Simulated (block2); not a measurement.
# BPH6 (SMILES [BH3-][PH3+]) at DMRG/STO-3G

Aim: the vertical electron affinity of BPH6 at DMRG/STO-3G, from 2 runs. Input form: a Python script.

The calculation is run with block2 0.5.4.

3 further runs of the same task are left out: 2 that didn't finish, 1 set aside as unsound or not needed.

## (1) The system as given

BPH6 has 8 atoms, charge 0, and is taken as a singlet. SMILES: `[BH3-][PH3+]`. The coordinates come from a PBE0-D4/def2-TZVP relaxation.

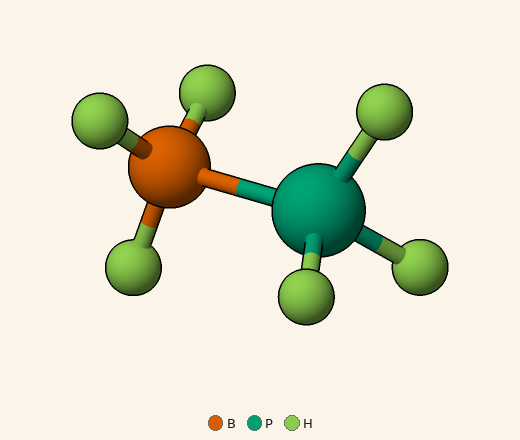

Viewed from a chosen angle; boron orange, phosphorus teal, hydrogen green.

## (2) The energy at DMRG/STO-3G

Input file block2_dmrg.py:

```python
import numpy as np
from pyscf import cc, dft, gto, mcscf, mp, scf
from pyblock2._pyscf.ao2mo import integrals as itg
from pyblock2.driver.core import DMRGDriver, SymmetryTypes

geom = """
B     -1.05087670     0.42934578    -1.72720968
P      0.81995217    -0.34317426     1.26177013
H     -3.20006222     0.64836503    -0.98284656
H     -0.69504127    -1.37987802    -3.07647413
H     -0.10487980     2.37009451    -2.47535225
H      0.79141730     1.42806603     3.24806126
H      3.44515970    -0.71866285     1.03386916
H      0.16856357    -2.54205958     2.61273534
"""
mol = gto.M(
    atom=geom,
    basis="sto-3g",
    unit="bohr",
    charge=0,
    verbose=4,
)
print("nao                            = %d" % (mol.nao))
mf = scf.RHF(mol)
mf.conv_tol = 1e-10
mf.max_cycle = 200
mf.kernel()
if not mf.converged:
    mf = mf.newton().run(mf.mo_coeff, mf.mo_occ)
print("reference energy               = %.10f" % (mf.e_tot))
# single-reference ladder for comparison
ref = mf
pt = mp.MP2(ref, frozen=6).run()
mycc = cc.CCSD(ref, frozen=6)
mycc.max_cycle = 150
mycc.kernel()
print("MP2 total energy               = %.10f" % (pt.e_tot))
if mycc.converged:
    print(f"E(CCSD)                        = {mycc.e_tot:.10f}")
    print("E(CCSD(T))                     = %.10f" % (mycc.e_tot + mycc.ccsd_t()))
    print(f"T1                             = {mycc.get_t1_diagnostic():.4f}")
# a few density functionals on the same geometry and basis
ks = dft.RKS(mol, xc="m06l").set(conv_tol=1e-9, verbose=3).run()
if ks.converged:
    print("E(M06-L)                       = %.8f" % (ks.e_tot))
ks = dft.RKS(mol, xc="revpbe").set(conv_tol=1e-9, verbose=3).run()
if ks.converged:
    print("E(revPBE)                      = %.8f" % (ks.e_tot))
ks = dft.RKS(mol, xc="wb97x").set(conv_tol=1e-9, verbose=3).run()
if ks.converged:
    print(f"E(wB97X)                       = {ks.e_tot:.8f}")
# CCSD natural orbitals
occ_no, mo = mcscf.addons.make_natural_orbitals(cc.CCSD(mf, frozen=6).run())
mf.mo_coeff = mo
ncas, n_elec, spin, ecore, h1e, g2e, orb_sym = itg.get_rhf_integrals(mf, ncore=6, ncas=14, pg_symm=False, g2e_symm=1)
driver = DMRGDriver(scratch="./tmp", symm_type=SymmetryTypes.SU2, stack_mem=1500 << 20, n_threads=1)
# order the orbitals along the chain
idx = driver.orbital_reordering(h1e, g2e, method="fiedler")
print("orbital order:", idx.tolist())
h1e = h1e[np.ix_(idx, idx)]
g2e = g2e[np.ix_(idx, idx, idx, idx)]
orb_sym = np.array(orb_sym)[idx]
driver.initialize_system(n_sites=ncas, n_elec=n_elec, spin=spin, orb_sym=orb_sym)
mpo = driver.get_qc_mpo(h1e=h1e, g2e=g2e, ecore=ecore, iprint=0)
occs = np.array([1.9] * 7 + [0.1] * 7)[idx]
ket = driver.get_random_mps(tag="GS", bond_dim=25, nroots=1, occs=occs)
bond_dims = [25] * 2 + [50] * 4 + [100] * 2
noises = [0.0001] * 2 + [0.0001] * 4 + [1e-05] * 2 + [0]
thrds = [1e-08] * 8
e = driver.dmrg(mpo, ket, n_sweeps=14, tol=1e-06, bond_dims=bond_dims, noises=noises, thrds=thrds, iprint=1)
ms, dws, es = driver.get_dmrg_results()
print("max discarded weight           = %.3e" % (dws[-1]))
print(f"E(final)                       = {e:.10f}")
dm1 = driver.get_1pdm(ket)
print("NOONs                          =", np.round(np.linalg.eigvalsh(dm1)[::-1], 5).tolist())
c_act = mf.mo_coeff[:, 6:20][:, idx]
dm_ao = c_act @ dm1 @ c_act.T + 2 * mf.mo_coeff[:, :6] @ mf.mo_coeff[:, :6].T
print("dipole / D                     =", np.round(scf.hf.dip_moment(mol, dm_ao, verbose=0), 4).tolist())
print("max block entropy              = %.4f" % (max(driver.get_bipartite_entanglement(ket))))
```

Launch:

```sh
$ python block2_dmrg.py
```

The log of the run:

```text
[INPUT] verbose = 4
[... 63 lines left out ...]
reference energy               = -364.7464219184
[... 32 lines left out ...]
CCSD converged
[... 15 lines left out ...]
converged SCF energy = -365.597936317232
[... 21 lines left out ...]
converged SCF energy = -365.603056884277
[... 24 lines left out ...]
CCSD converged
[... 39 lines left out ...]
Sweep =   10 | Direction =  forward | Bond dimension =  100 | Noise =  0.00e+00 | Dav threshold =  1.00e-07
Time elapsed =     20.660 | E =    -364.8713179879 | DE = -5.65e-05 | DW = 2.64513e-05

Sweep =   11 | Direction = backward | Bond dimension =  100 | Noise =  0.00e+00 | Dav threshold =  1.00e-07
Time elapsed =     23.221 | E =    -364.8713264890 | DE = -8.50e-06 | DW = 2.61954e-05

Sweep =   12 | Direction =  forward | Bond dimension =  100 | Noise =  0.00e+00 | Dav threshold =  1.00e-07
Time elapsed =     26.539 | E =    -364.8713448316 | DE = -1.83e-05 | DW = 2.69508e-05

Sweep =   13 | Direction = backward | Bond dimension =  100 | Noise =  0.00e+00 | Dav threshold =  1.00e-07
Time elapsed =     30.755 | E =    -364.8713447748 | DE = 5.68e-08 | DW = 2.68431e-05

max discarded weight           = 2.684e-05
E(final)                       = -364.8713447748
NOONs                          = [1.98924, 1.98211, 1.97697, 1.97696, 1.97394, 1.9671, 1.96709, 0.03153, 0.03153, 0.02821, 0.02114, 0.01987, 0.01987, 0.01444]
dipole / D                     = [2.8647, -1.1831, 4.5768]
max block entropy              = 0.3009
```

It took 43 s on 1 thread of Intel Xeon Platinum 8259CL at 2.50GHz (Skylake/Cascade Lake), shared host; peak memory 0.34 GiB.

## (3) The doublet anion: the energy at DMRG/STO-3G

Input file mol.xyz:

```xyz
8
BH6P
B     -0.556100     0.227200    -0.914000
P      0.433900    -0.181600     0.667700
H     -1.693400     0.343100    -0.520100
H     -0.367800    -0.730200    -1.628000
H     -0.055500     1.254200    -1.309900
H      0.418800     0.755700     1.718800
H      1.823100    -0.380300     0.547100
H      0.089200    -1.345200     1.382600
```

Input file run_dmrg.py:

```python
import numpy as np
from pyscf import cc, dft, gto, mp, scf
from pyblock2._pyscf.ao2mo import integrals as itg
from pyblock2.driver.core import DMRGDriver, SymmetryTypes
from scipy.stats import linregress

mol = gto.M(atom="mol.xyz", basis="sto-3g", charge=-1, spin=1, verbose=4)
print("basis functions          = %d" % (mol.nao))
mf = scf.ROHF(mol)
mf.conv_tol = 1e-10
mf.max_cycle = 200
mf.kernel()
if not mf.converged:
    mf = mf.newton().run(mf.mo_coeff, mf.mo_occ)
print("SCF energy               = %.10f" % (mf.e_tot))
# single-reference ladder for comparison
ref = scf.UHF(mol).run(mf.make_rdm1(), conv_tol=1e-10)
pt = mp.MP2(ref, frozen=6).run()
mycc = cc.CCSD(ref, frozen=6)
mycc.max_cycle = 150
mycc.kernel()
print(f"E(MP2)                   = {pt.e_tot:.10f}")
if mycc.converged:
    print(f"CCSD total energy        = {mycc.e_tot:.10f}")
    print("CCSD(T) total energy     = %.10f" % (mycc.e_tot + mycc.ccsd_t()))
# a few density functionals on the same geometry and basis
ks = dft.UKS(mol, xc="m06l").set(conv_tol=1e-9, verbose=3).run(mf.make_rdm1())
if ks.converged:
    print("E(M06-L)                 = %.8f" % (ks.e_tot))
ks = dft.UKS(mol, xc="revpbe").set(conv_tol=1e-9, verbose=3).run(mf.make_rdm1())
if ks.converged:
    print(f"E(revPBE)                = {ks.e_tot:.8f}")
ks = dft.UKS(mol, xc="wb97x").set(conv_tol=1e-9, verbose=3).run(mf.make_rdm1())
if ks.converged:
    print(f"E(wB97X)                 = {ks.e_tot:.8f}")
ncas, n_elec, spin, ecore, h1e, g2e, orb_sym = itg.get_rhf_integrals(mf, ncore=6, ncas=14, pg_symm=False, g2e_symm=1)
drv = DMRGDriver(scratch="./tmp", symm_type=SymmetryTypes.SU2, stack_mem=1500 << 20, n_threads=1)
# order the orbitals along the chain
idx = drv.orbital_reordering(h1e, g2e, method="fiedler")
print("orbital order:", idx.tolist())
h1e = h1e[np.ix_(idx, idx)]
g2e = g2e[np.ix_(idx, idx, idx, idx)]
orb_sym = np.array(orb_sym)[idx]
drv.initialize_system(n_sites=ncas, n_elec=n_elec, spin=spin, orb_sym=orb_sym)
mpo = drv.get_qc_mpo(h1e=h1e, g2e=g2e, ecore=ecore, iprint=1)
occs = np.array([1.7] * 7 + [1.0] * 1 + [0.3] * 6)[idx]
mps = drv.get_random_mps(tag="GS", bond_dim=25, nroots=1, occs=occs)
bond_dims = [25] * 3 + [50] * 4 + [100] * 4 + [200] * 3
noises = [0.001] * 3 + [0.0001] * 4 + [0.0001] * 4 + [1e-05] * 3 + [0]
thrds = [1e-08] * 14
e = drv.dmrg(mpo, mps, n_sweeps=20, tol=1e-06, bond_dims=bond_dims, noises=noises, thrds=thrds, iprint=2)
ms, dws, es = drv.get_dmrg_results()
print("discarded weight         = %.3e" % (dws[-1]))
print("E(final)                 = %.10f" % (e))
dm1 = drv.get_1pdm(mps)
print("natural occupations      =", np.round(np.linalg.eigvalsh(dm1)[::-1], 5).tolist())
c_act = mf.mo_coeff[:, 6:20][:, idx]
dm_ao = c_act @ dm1 @ c_act.T + 2 * mf.mo_coeff[:, :6] @ mf.mo_coeff[:, :6].T
print("dipole moment (debye)    =", np.round(scf.hf.dip_moment(mol, dm_ao, verbose=0), 4).tolist())
print(f"largest bipartite entropy = {max(drv.get_bipartite_entanglement(mps)):.4f}")
# extrapolation to zero discarded weight
mps = drv.adjust_mps(mps, dot=2)[0]
back = [180, 150, 120, 90]
drv.dmrg(mpo, mps, n_sweeps=4 * len(back), tol=0, bond_dims=[m for m in back for _ in range(4)], noises=[0] * (4 * len(back)), thrds=[1e-9] * (4 * len(back)), iprint=1)
ms, dws, es = drv.get_dmrg_results()
ms, dws, es = ms[3::4], dws[3::4], np.array(es)[3::4, 0]
fit = linregress(dws, es)
print("bond dimensions          =", np.round(ms, 1).tolist())
print("discarded weights        =", np.round(dws, 12).tolist())
print("energies at each M       =", np.round(es, 9).tolist())
print(f"extrapolated energy      = {fit.intercept:.8f}")
print("error estimate           = %.3e" % (abs(fit.intercept - es.min()) / 5))
```

Launch:

```sh
$ python run_dmrg.py
```

The log of the run:

```text
[INPUT] verbose = 4
[... 78 lines left out ...]
converged SCF energy = -364.356118803665
[... 248 lines left out ...]
 --> Site =   10-  11 .. Mmps =   25 Ndav =   8 E =   -364.4594735480 Error = 6.24e-05 FLOPS = 9.92e+08 Tdav = 0.00 T = 0.02
[... 85 lines left out ...]
 --> Site =    8-   9 .. Mmps =   50 Ndav =   5 E =   -364.4756346558 Error = 6.80e-05 FLOPS = 4.66e+09 Tdav = 0.02 T = 0.09
[... 85 lines left out ...]
 --> Site =    6-   7 .. Mmps =  100 Ndav =   6 E =   -364.4791030426 Error = 8.30e-05 FLOPS = 1.07e+10 Tdav = 0.17 T = 0.73
[... 85 lines left out ...]
 --> Site =    4-   5 .. Mmps =  200 Ndav =   4 E =   -364.4799510659 Error = 9.16e-06 FLOPS = 1.66e+10 Tdav = 0.26 T = 0.59
[... 68 lines left out ...]
 <-- Site =    5-   6 .. Mmps =  200 Ndav =   4 E =   -364.4799823643 Error = 1.48e-05 FLOPS = 1.58e+10 Tdav = 0.38 T = 0.82
 <-- Site =    4-   5 .. Mmps =  200 Ndav =   4 E =   -364.4799661923 Error = 9.60e-06 FLOPS = 9.63e+09 Tdav = 0.46 T = 0.83
 <-- Site =    3-   4 .. Mmps =  200 Ndav =   2 E =   -364.4799331035 Error = 7.87e-09 FLOPS = 4.80e+09 Tdav = 0.07 T = 0.47
 <-- Site =    2-   3 .. Mmps =   73 Ndav =   1 E =   -364.4799330637 Error = 1.26e-19 FLOPS = 2.15e+09 Tdav = 0.01 T = 0.26
 <-- Site =    1-   2 .. Mmps =   33 Ndav =   1 E =   -364.4799330637 Error = 5.23e-20 FLOPS = 5.56e+08 Tdav = 0.00 T = 0.08
 <-- Site =    0-   1 .. Mmps =   11 Ndav =   1 E =   -364.4799330637 Error = 1.34e-21 FLOPS = 9.87e+07 Tdav = 0.00 T = 0.01
[... 11 lines left out ...]
dipole moment (debye)    = [0.7538, 0.1796, 1.7086]
[... 35 lines left out ...]
Sweep =   11 | Direction = backward | Bond dimension =  120 | Noise =  0.00e+00 | Dav threshold =  1.00e-09
Time elapsed =     63.717 | E =    -364.4794603037 | DE = -1.05e-06 | DW = 4.97139e-05

Sweep =   12 | Direction =  forward | Bond dimension =   90 | Noise =  0.00e+00 | Dav threshold =  1.00e-09
Time elapsed =     68.224 | E =    -364.4793299514 | DE = 1.30e-04 | DW = 1.32401e-04

Sweep =   13 | Direction = backward | Bond dimension =   90 | Noise =  0.00e+00 | Dav threshold =  1.00e-09
Time elapsed =     71.019 | E =    -364.4789432823 | DE = 3.87e-04 | DW = 9.86227e-05

Sweep =   14 | Direction =  forward | Bond dimension =   90 | Noise =  0.00e+00 | Dav threshold =  1.00e-09
Time elapsed =     74.139 | E =    -364.4789513727 | DE = -8.09e-06 | DW = 9.43151e-05

Sweep =   15 | Direction = backward | Bond dimension =   90 | Noise =  0.00e+00 | Dav threshold =  1.00e-09
Time elapsed =     76.452 | E =    -364.4789515125 | DE = -1.40e-07 | DW = 9.39504e-05

bond dimensions          = [180, 150, 120, 90]
discarded weights        = [2.9560062e-05, 3.6449636e-05, 4.9713944e-05, 9.3950435e-05]
energies at each M       = [-364.479923815, -364.479739347, -364.479460304, -364.478951513]
extrapolated energy      = -364.48027445
error estimate           = 7.013e-05
```

Wall time 3 min (1 thread of Intel Xeon Platinum 8259CL at 2.50GHz (Skylake/Cascade Lake), shared host); peak memory 0.54 GiB.

## (4) Outcome

Level: DMRG/STO-3G, 6 core orbitals frozen.

| quantity | value |
| --- | --- |
| run 1, DMRG/STO-3G: total energy | -364.87134 Eh |
| run 1, DMRG/STO-3G: dipole moment (of the density that the program reports) | 5.53 D |
| run 1, DMRG/STO-3G: T1 diagnostic of the CCSD step | 0.004 |
| doublet anion: total energy | -364.48001 Eh |
| vertical electron affinity (to the doublet anion) | -10.649 eV |

In words: The anion lies 10.65 eV (1027 kJ/mol) above the neutral: the electron isn't bound at this level, and such a value depends on the basis. Without diffuse functions anions come out too high. In a minimal basis such a difference can be off by several eV, whatever the method.
